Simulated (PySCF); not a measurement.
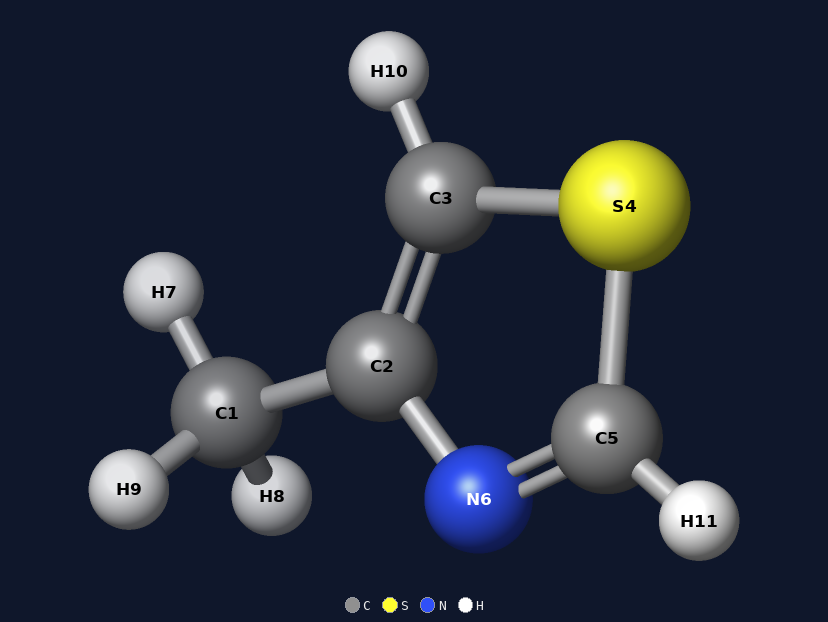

Computed geometry: GFN2-xTB optimisation. No frequency run is at hand to confirm it as a minimum. Method: B3LYP/pcJ-1 indirect spin-spin coupling, non-relativistic, gas phase (PySCF 2.14.0). Isotopes: 13C, 1H, 15N, 33S.

Give the spin–spin coupling constants of these pairs, with the number of bonds between them: C2/N6, C5/N6, C1/N6, C3/N6, S4/N6, N6/H11, N6/H7, N6/H8, N6/H9, N6/H10.

```csv
pair,bonds apart,J (Hz)
"C2, N6",1,−0.7
"C5, N6",1,−3.4
"C1, N6",2,−9.0
"C3, N6",2,2.5
"S4, N6",2,2.7
"N6, H11",2,−11.6
"N6, H7",3,−6.4
"N6, H8",3,−1.0
"N6, H9",3,−1.0
"N6, H10",3,−1.6
```

Timing: the B3LYP/pcJ-1 indirect spin-spin coupling run behind this (11 atoms in its input) took 29 s (wall time) on one thread (processor not recorded).
